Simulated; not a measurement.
# Single-point calculation, with input and output: LaSi

- system: LaSi (8 atoms in the cell)
- method: DFT PBE, scalar-relativistic, plane waves, PAW, no spin polarisation

Figures and captions count atoms from 1; the log counts them from 0 in places.

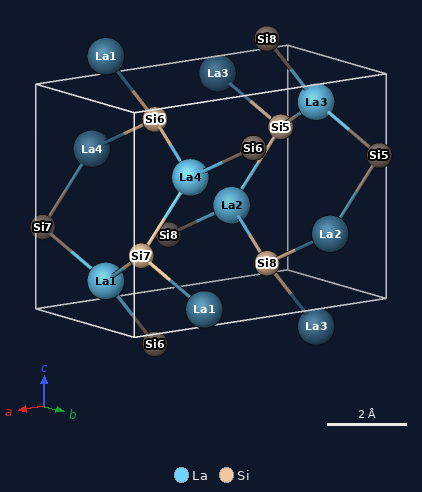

The structure (ball-and-stick view of the cell of the calculation, seen at an oblique angle; neighbours outside the cell are drawn fainter; atoms are numbered from 1 in the order of the input). Near neighbours in the crystal (not all of them lie inside the picture): La has 3 Si at 2.42 to 2.44 Å; Si has 3 La at 2.42 to 2.44 Å.

### The input
```yaml
crystal:
  lattice:
    - [7.9844729012, 0.0, 0.0]
    - [0.0, 4.2806655445, 0.0]
    - [0.0, 0.0, 5.8891844711]
  atoms:
    - { symbol: La, position: [0.82, 0.25, 0.125] }
    - { symbol: La, position: [0.32, 0.25, 0.375] }
    - { symbol: La, position: [0.18, 0.75, 0.875] }
    - { symbol: La, position: [0.68, 0.75, 0.625] }
    - { symbol: Si, position: [0.125, 0.25, 0.69] }
    - { symbol: Si, position: [0.625, 0.25, 0.81] }
    - { symbol: Si, position: [0.875, 0.75, 0.31] }
    - { symbol: Si, position: [0.375, 0.75, 0.19] }
basis:
  ecutwfc: 420
  ecutrho_ratio: 4
kpoints:
  mp_grid: { grid: [4, 6, 4] }
hamiltonian:
  xc: pbe
scf:
  occupations: { method: gaussian, width: 0.05 }
output:
  forces: true
  stress: true
  eigenvalues: true
```

Command:
```bash
dft run input.yaml --threads 8 --pin off --max-ram 12288MiB --backend cpu --events-out ev --progress --plain --runs-dir out
```

### The program's output
```
Engine: dft, aarch64-unknown-linux-gnu
Pseudopotentials: kind: paw
Pseudopotential: La, paw, valence charge 11, recommended cutoff 420 eV (normal), La.paw
Pseudopotential: Si, paw, valence charge 4, recommended cutoff 420 eV (normal), Si.paw
Functional definition: PBE
  parameter kappa = 0.804
  parameter beta = 0.06672455060314922
  exchange = pbe_x(kappa = kappa, mu = beta*pi^2/3)
  correlation = pbe_c(beta = beta)
Crystal: 8 atoms, lattice volume = 201.286 Å³
Basis set: ecut = 420 eV, 3915 PW (Γ), exchange–correlation on 108×60×80 points (8 copies of the dense FFT grid, shifted against one another)
Bands: 38, of which v1, the nominal top of the filled ones, is band 30 counted from 1 (29 counted from 0)
Symmetry: 8 space group operations
Space group: Pnma (ITA 62), of the structure as read, at distance tolerance 5.9e-5 Å
k-points: 36 of 96
Non-local potential: La, projectors of the file, l = 0: 3, l = 1: 2, l = 2: 2, l = 3: 3
Non-local potential: Si, projectors of the file, l = 0: 2, l = 1: 2, l = 2: 2
PAW form: soft (Blöchl's): semilocal exchange-correlation on the pseudo side does not see the compensation charge
PAW one-centre angular grid: La, 590 points (default); XC on 64 Gauss nodes
PAW one-centre angular grid: Si, 110 points (default); XC on 64 Gauss nodes
Initial density: superposition of atomic densities (neutral atoms: chi_scale 0, normalization atom), corrected by the library's trained network
Initial wavefunctions: pseudopotential atomic-orbital guess
Functional: x = pbe(κ = 0.804, μ = 0.2195149727645171), c = pbe(β = 0.06672455060314922)
SCF iter   1: F=—  HF=-27532.161924 eV  |F-HF|=—  |Δ(HF+E_count)|=         —  Δρ=4.49e-3  dr2=3.97e-2  ethr=1.77e-3  ⟨swp⟩=8.6  Hψ=7751  notcnv=0
preconditioner: auto → Kerker (q_TF=auto, 2.230 Å⁻¹)  [metal: Δε(μ)=0.018 eV  Ē_g=10.121 eV  σ=0.050 eV  W_gap=0.20  n_scr=38 (ndim 8)  ℏωp=18.9 eV  f_vac=0.000  D(μ)=3.51/eV (n_scr^D=16)]
SCF iter   2: F=—  HF=-27532.160779 eV  |F-HF|=—  |Δ(HF+E_count)|=   1.15e-3  Δρ=2.65e-3  dr2=1.45e-2  ethr=6.61e-5  ⟨swp⟩=2.1  Hψ=2420  notcnv=0  defer=19
SCF iter   3: F=—  HF=-27532.160875 eV  |F-HF|=—  |Δ(HF+E_count)|=   9.58e-5  Δρ=4.52e-4  dr2=5.59e-4  ethr=2.41e-5  ⟨swp⟩=3.0  Hψ=2298  notcnv=0  defer=19
SCF iter   4: F=—  HF=-27532.160965 eV  |F-HF|=—  |Δ(HF+E_count)|=   8.99e-5  Δρ=1.80e-4  dr2=9.70e-5  ethr=9.32e-7  ⟨swp⟩=1.7  Hψ=1681  notcnv=0  defer=19
SCF iter   5: F=—  HF=-27532.161002 eV  |F-HF|=—  |Δ(HF+E_count)|=   3.74e-5  Δρ=4.13e-5  dr2=5.07e-6  ethr=1.62e-7  ⟨swp⟩=2.7  Hψ=1931  notcnv=0  defer=19
SCF iter   6: F=—  HF=-27532.161003 eV  |F-HF|=—  |Δ(HF+E_count)|=   1.11e-6  Δρ=9.88e-6  dr2=2.88e-7  ethr=8.45e-9  ⟨swp⟩=3.0  Hψ=2405  notcnv=0  defer=19
SCF iter   7: F=-27532.161003 eV  HF=-27532.161003 eV  |F-HF|=3.01e-9  |Δ(HF+E_count)|=   3.04e-8  Δρ=3.62e-6  dr2=3.95e-8  ethr=1.67e-10  ⟨swp⟩=12.6  Hψ=6912  notcnv=0
SCF 1 converged in 7 iterations: F = -27532.161003 eV  dr2 = 3.95e-8
  greatest PAW one-centre occupation: 0.971 electrons in one spin orbital (limit 2), on the La atom at site 3 (counted from 0), in its partial waves of l = 0
```

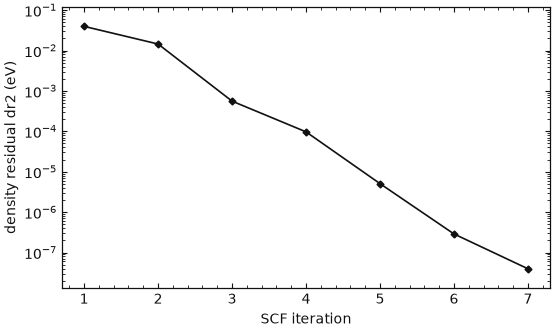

Convergence of the self-consistent field: density residual dr2 against the SCF iteration. The residual falls at every step.

```
SCF converged after 7 iterations
Free energy (F): -27532.161003 eV
Harris-Foulkes:  -27532.161003 eV  (|F-HF|=3.01e-9)
Internal energy: -27532.156293 eV  (E = F + TS)
E sigma→0 (E₀):  -27532.158648 eV
Entropy (-TS):   -0.004710 eV (-0.589 meV/atom)
Fermi energy:    10.342271 eV
--- Per-component energies (eV) ---
  E_band       = -98.270049
  E_kinetic    = 981.629195
  E_local      = -1638.782501  (includes V_loc(G=0)·N_el)
  E_nonlocal   = 499.497818
  E_hartree    = 561.129986
  E_xc         = -796.963282
  E_vxc        = -801.648962  (∫ρ·V_xc dr)
  E_paw        = -23717.082201  (= ΣΔE_a)
  E_vpaw       = -261.226582  (= ΣTr[D̂ρ^β])
  E_aug_tail   = 0.000030  (compensation charges beyond the density's cutoff)
  E_ewald      = -3421.585337
  E_smearing   = -0.004710  (= −TS)
  E_closure    = 0.000000  (closes the sum)
  Σ components = -27532.161003   (vs F -27532.161003, Δ=0.00e0)
--- Forces (eV/Å), atoms counted from 1 ---
  atom   1  La     1.20208195     0.00000000     0.07622782
  atom   2  La     1.20208195    -0.00000000    -0.07622782
  atom   3  La    -1.20208195    -0.00000000    -0.07622782
  atom   4  La    -1.20208195     0.00000000     0.07622782
  atom   5  Si    -5.18636544     0.00000000     0.14761895
  atom   6  Si    -5.18636544    -0.00000000    -0.14761895
  atom   7  Si     5.18636544    -0.00000000    -0.14761895
  atom   8  Si     5.18636544     0.00000000     0.14761895
  max |Σ_I F_I| component: 8.88e-16 eV/Å
--- Stress (GPa, compression-positive) ---
       13.041842      -0.000000      -0.000000
       -0.000000      48.699863       0.000000
       -0.000000       0.000000      30.292060
  P = ⅓ Tr σ = 30.6779 GPa (306.779 kbar)
--- Band table (eV; the first three rows and the last of 36) ---
  k-point 0: bands = ["-21.6199", "-21.5555", "-21.4532", "-21.4193", "-6.5187", "-6.5132", "-6.0603", "-5.9059", "-5.7095", "-5.7024", "-5.6280", "-5.6255", "-5.5184", "-5.1480", "-5.0885", "-4.9430", "2.6124", "3.7318", "4.4151", "4.5592", "7.0825", "7.9379", "8.1169", "8.3579", "8.3695", "9.0393", "9.2730", "9.4867", "9.7134", "10.6999", "10.8203", "10.8599", "10.8825", "11.1321", "11.5642", "12.0582", "12.1019", "12.2550"]
  k-point 1: bands = ["-21.5963", "-21.5356", "-21.4786", "-21.4390", "-6.4605", "-6.3520", "-5.9998", "-5.9013", "-5.8522", "-5.7090", "-5.6924", "-5.6162", "-5.5787", "-5.2205", "-5.0740", "-4.9859", "2.9720", "3.8376", "4.2553", "4.4584", "7.0882", "7.6914", "8.2941", "8.5834", "8.7226", "8.9713", "9.1152", "9.4850", "9.8299", "10.1956", "10.6980", "10.8904", "11.1987", "11.2046", "11.3347", "12.1217", "12.3352", "12.3737"]
  k-point 2: bands = ["-21.5382", "-21.5382", "-21.4872", "-21.4872", "-6.2179", "-6.2179", "-6.0244", "-6.0244", "-5.8493", "-5.8493", "-5.7187", "-5.7187", "-5.4119", "-5.4119", "-5.0385", "-5.0385", "3.7067", "3.7067", "4.1606", "4.1606", "7.2711", "7.2711", "8.6347", "8.6347", "8.8742", "8.8742", "9.6246", "9.6246", "9.6781", "9.6781", "10.6617", "10.6617", "11.1453", "11.1453", "11.8850", "11.8850", "12.4245", "12.4245"]
  k-point 35: bands = ["-21.4872", "-21.4872", "-21.4872", "-21.4872", "-6.6302", "-6.6302", "-6.6302", "-6.6302", "-5.6714", "-5.6714", "-5.6714", "-5.6714", "-5.1903", "-5.1903", "-5.1903", "-5.1903", "4.6878", "4.6878", "4.6878", "4.6878", "8.3675", "8.3675", "8.3675", "8.3675", "9.5857", "9.5857", "9.5857", "9.5857", "10.3428", "10.3428", "10.3428", "10.3428", "11.2362", "11.2362", "11.2362", "11.2362", "12.2483", "12.2483"]
```

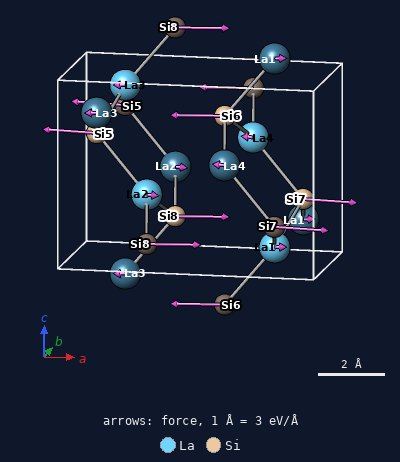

Forces on the atoms as pink arrows (ball-and-stick view of the cell of the calculation, seen slightly off an axis; neighbours outside the cell are drawn fainter; atoms are numbered from 1 in the order of the input). The largest act on all 4 Si atoms (5.19 eV/Å). The geometry is not a stationary point of this energy.

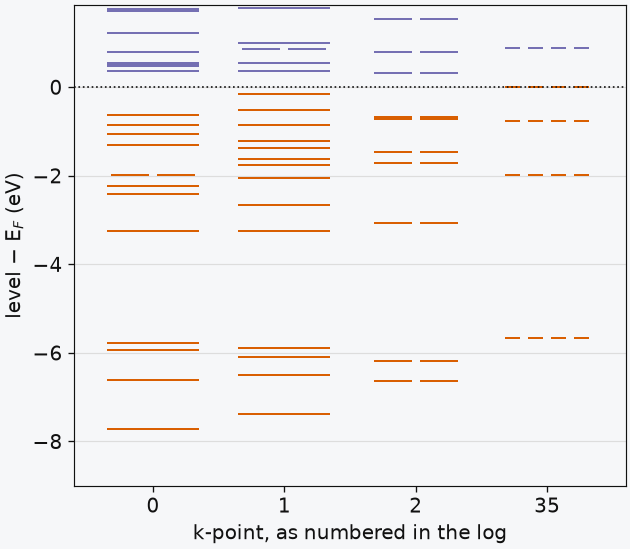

Kohn–Sham levels near the Fermi level (dotted) at the few k-points that the log prints; levels within 0.02 eV of each other stand side by side. The system is metallic on the full mesh.

### Key numbers

```json
{"quantity": "outcome", "value": "converged"}
{"quantity": "space group (tolerance 0.01 Å)", "value": "Pnma (62)"}
{"quantity": "electrons treated", "value": "60"}
{"quantity": "free energy", "value": "−27532.1610 eV"}
{"quantity": "Fermi energy", "value": "10.342 eV"}
{"quantity": "gap on the k-point mesh", "value": "none (metallic)"}
{"quantity": "pressure", "value": "30.68 GPa"}
{"quantity": "largest force (length of the vector)", "value": "5.188 eV/Å"}
{"quantity": "hardware", "value": "8 threads of Arm Neoverse V2, 24 GiB of memory available, shared host"}
{"quantity": "wall time", "value": "3 s (CPU time 23 s)"}
{"quantity": "peak memory", "value": "0.9 GiB"}
```
